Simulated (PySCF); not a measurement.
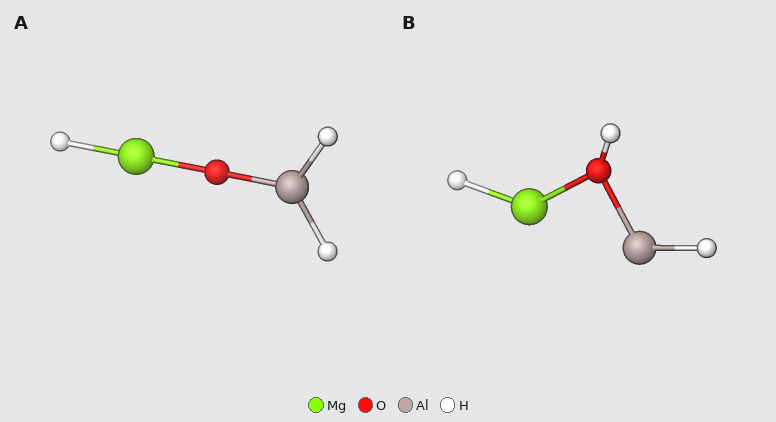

2 stationary structures of one formula. Geometries: PBE0-D4/def2-TZVP. Electronic energies: RHF-CCSD(T) (frozen core)/def2-TZVPP (PySCF 2.14.0), without zero-point energy. No frequency run is at hand to confirm each as a minimum.

### Rank them by energy, lowest first.

A is lowest; B lies 110.2 kJ/mol above it (Cs).

Two timed runs behind this (CCSD(T)/def2-TZVPP; inputs of 6 atoms) took 3.4 min of wall time each, on 2 threads of Arm Neoverse V1. The hosts were shared with other jobs, which can slow a run.
